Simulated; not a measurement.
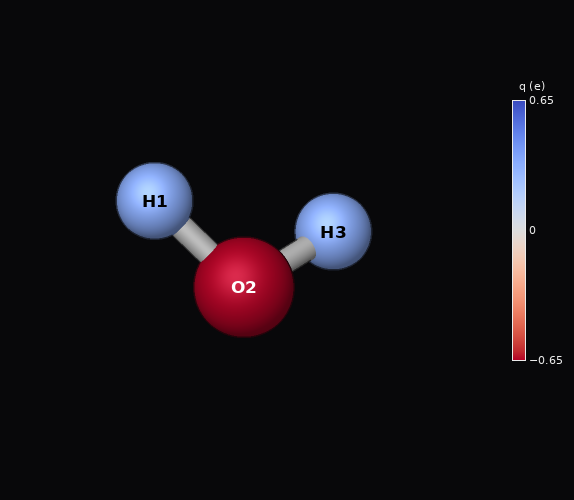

Atoms are coloured by their Mulliken charges. Computed geometry: PBE0-D4/def2-TZVP optimisation. Method: RKS PBE0-D4/def2-TZVP.

Give the Mulliken charges atom by atom.

```
atom  value (e)
  H1       0.32
  O2      −0.65
  H3       0.32
```

Mulliken values depend strongly on the basis set and can even reverse the polarity of a bond.

Timing: the PBE0-D4/def2-TZVP relaxation behind this (3 atoms in its input) took 0.4 s of wall time on 4 threads of AMD EPYC 9R45. The host was shared, so the time is rough. The program was a development build.
